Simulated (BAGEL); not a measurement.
# UHF/STO-3G (density fitting with qzvpp-jkfit) run of SiHBrF (SMILES F[SiH]Br)

What is the vertical doublet–quartet gap of SiHBrF at UHF/STO-3G (density fitting with qzvpp-jkfit)? 

The results are computed with BAGEL 1.2.2.

1 further run of the same task is left out (it didn't finish).

## Step 1: The structure to begin with

SiHBrF: 4 atoms, total charge 0, spin state doublet. SMILES: `F[SiH]Br`. The shape is that of a PBE0-D4/def2-TZVP optimisation.

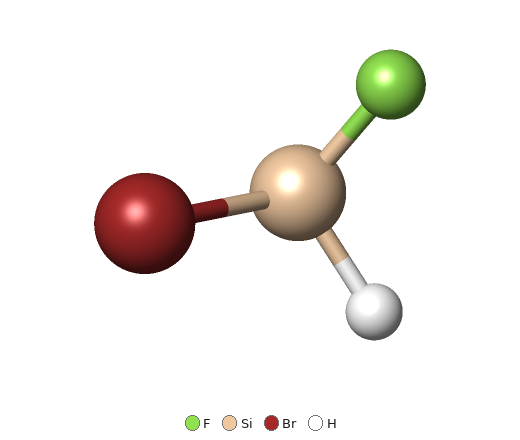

The structure, seen from a chosen angle (fluorine green, silicon light orange, bromine red, hydrogen white).

## Step 2: The energy at UHF/STO-3G (density fitting with qzvpp-jkfit)

Contents of job.json:

```json
{ "bagel": [

{
  "title": "molecule",
  "basis": "sto-3g",
  "df_basis": "qzvpp-jkfit",
  "angstrom": true,
  "geometry": [
    { "atom": "F", "xyz": [   -1.077500,   -0.285400,    1.078300 ] },
    { "atom": "Si", "xyz": [   -0.289800,   -0.254700,   -0.309800 ] },
    { "atom": "Br", "xyz": [    1.852200,   -0.643700,    0.073700 ] },
    { "atom": "H", "xyz": [   -0.429400,    1.123400,   -0.862500 ] }
  ]
},
{ "title": "uhf", "nopen": 1 },
{ "title": "print", "file": "orbitals.molden", "orbitals": true }

]}
```

On the command line:

```
$ BAGEL_NUM_THREADS=1 BAGEL job.json > job.out
```

What it wrote:

```text
* using 1 threads per process

  ===============================================================
  ===============================================================

  *** Geometry ***

  { "atom" : "F", "xyz" : [     -2.036180,     -0.539328,      2.037692 ] },
  { "atom" : "Si", "xyz" : [     -0.547643,     -0.481313,     -0.585437 ] },
  { "atom" : "Br", "xyz" : [      3.500151,     -1.216417,      0.139273 ] },
  { "atom" : "H", "xyz" : [     -0.811448,      2.122918,     -1.629889 ] },

  Number of auxiliary basis functions:      489

  Since a DF basis is specified, we compute 2- and 3-index integrals:
    o Being stored without compression. Storage requirement is 0.004 GB

  Number of basis functions:       33
  Number of electrons      :       59

    * METHOD: MOLECULE                             0.17

  *** Open-shell HF ***

  === Nuclear Repulsion ===
   225.5216557812

      * DIIS with orbital gradients will be used.

  === UHF iteration (sto-3g) ===
      0      -2928.82425461          0.02262293           0.06
      1      -2928.89752229          0.00536581           0.05
      2      -2928.90278836          0.00176558           0.05
      3      -2928.90362755          0.00079737           0.05
      4      -2928.90404196          0.00014351           0.05
      5      -2928.90408566          0.00003917           0.05
      6      -2928.90409265          0.00002025           0.05
      7      -2928.90409527          0.00000595           0.05
      8      -2928.90409541          0.00000177           0.05
      9      -2928.90409542          0.00000072           0.05
     10      -2928.90409542          0.00000026           0.05
     11      -2928.90409542          0.00000007           0.05
     12      -2928.90409542          0.00000003           0.05
     13      -2928.90409542          0.00000001           0.06
    * SCF iteration converged.

    * S^2 (UHF) is 0.7531

    * Permanent dipole moment:
           (    0.785084,     0.002250,     0.577417) a.u.

    * METHOD: UHF                                  0.87

    * METHOD: PRINT                                0.00

  ===============================================================
```

Wall time 1.2 s (1 thread of Arm Neoverse V1, shared host); peak memory 0.082 GiB.

## Step 3: The quartet at the same level

Contents of input.json:

```json
{ "bagel": [

{
  "title": "molecule",
  "basis": "sto-3g",
  "df_basis": "qzvpp-jkfit",
  "angstrom": true,
  "geometry": [
    { "atom": "F", "xyz": [   -1.077500,   -0.285400,    1.078300 ] },
    { "atom": "Si", "xyz": [   -0.289800,   -0.254700,   -0.309800 ] },
    { "atom": "Br", "xyz": [    1.852200,   -0.643700,    0.073700 ] },
    { "atom": "H", "xyz": [   -0.429400,    1.123400,   -0.862500 ] }
  ]
},
{
  "title": "uhf",
  "charge": 0,
  "nopen": 3
},
{
  "title": "print",
  "file": "orbitals.molden",
  "orbitals": true
}

]}
```

On the command line:

```
$ BAGEL_NUM_THREADS=1 BAGEL input.json > input.out
```

What it wrote:

```text
* using 1 threads per process

  ===============================================================
  ===============================================================

  *** Geometry ***

  { "atom" : "F", "xyz" : [     -2.036180,     -0.539328,      2.037692 ] },
  { "atom" : "Si", "xyz" : [     -0.547643,     -0.481313,     -0.585437 ] },
  { "atom" : "Br", "xyz" : [      3.500151,     -1.216417,      0.139273 ] },
  { "atom" : "H", "xyz" : [     -0.811448,      2.122918,     -1.629889 ] },

  Number of auxiliary basis functions:      489

  Since a DF basis is specified, we compute 2- and 3-index integrals:
    o Being stored without compression. Storage requirement is 0.004 GB

  Number of basis functions:       33
  Number of electrons      :       59

    * METHOD: MOLECULE                             0.17

  *** Open-shell HF ***

  === Nuclear Repulsion ===
   225.5216557812

      * DIIS with orbital gradients will be used.

  === UHF iteration (sto-3g) ===
      0      -2928.51701868          0.01674160           0.06
      1      -2928.56836564          0.00467215           0.05
      2      -2928.57675986          0.00240624           0.05
      3      -2928.58004060          0.00148446           0.05
      4      -2928.58257328          0.00074594           0.06
      5      -2928.58338156          0.00055527           0.05
      6      -2928.58396447          0.00034940           0.05
      7      -2928.58417795          0.00019826           0.05
      8      -2928.58425301          0.00010633           0.05
      9      -2928.58427841          0.00003621           0.05
     10      -2928.58428028          0.00001501           0.05
     11      -2928.58428069          0.00000835           0.05
     12      -2928.58428084          0.00000642           0.05
     13      -2928.58428089          0.00000628           0.05
     14      -2928.58428099          0.00000611           0.05
     15      -2928.58428126          0.00000570           0.05
     16      -2928.58428195          0.00000453           0.05
     17      -2928.58428255          0.00000289           0.05
     18      -2928.58428272          0.00000184           0.05
     19      -2928.58428274          0.00000136           0.05
     20      -2928.58428275          0.00000082           0.05
     21      -2928.58428275          0.00000038           0.05
     22      -2928.58428275          0.00000023           0.05
     23      -2928.58428275          0.00000017           0.05
     24      -2928.58428275          0.00000015           0.05
     25      -2928.58428275          0.00000015           0.06
     26      -2928.58428275          0.00000013           0.06
     27      -2928.58428275          0.00000010           0.06
     28      -2928.58428275          0.00000008           0.06
     29      -2928.58428275          0.00000007           0.05
     30      -2928.58428275          0.00000004           0.06
     31      -2928.58428275          0.00000002           0.05
     32      -2928.58428275          0.00000001           0.05
     33      -2928.58428275          0.00000001           0.06
    * SCF iteration converged.

    * S^2 (UHF) is 3.7519

    * Permanent dipole moment:
           (   -1.068357,     0.547332,     0.399931) a.u.

    * METHOD: UHF                                  1.95

    * METHOD: PRINT                                0.00

  ===============================================================
```

Run time: 2.2 s. Hardware: 1 thread of Arm Neoverse V1, shared host; peak memory 0.082 GiB.

## Step 4: Results

Level: UHF/STO-3G (density fitting with qzvpp-jkfit).

| quantity | value |
| --- | --- |
| doublet: total energy | -2928.90410 Eh |
| doublet: dipole moment | 2.48 D |
| doublet: ⟨S²⟩ | 0.753 |
| quartet: total energy | -2928.58428 Eh |
| quartet: dipole moment | 3.22 D |
| quartet: ⟨S²⟩ | 3.752 |
| vertical energy of the quartet above the doublet | 8.703 eV |

At this shape the quartet lies 8.70 eV (840 kJ/mol) above the doublet. In a minimal basis such a difference can be off by several eV, whatever the method.
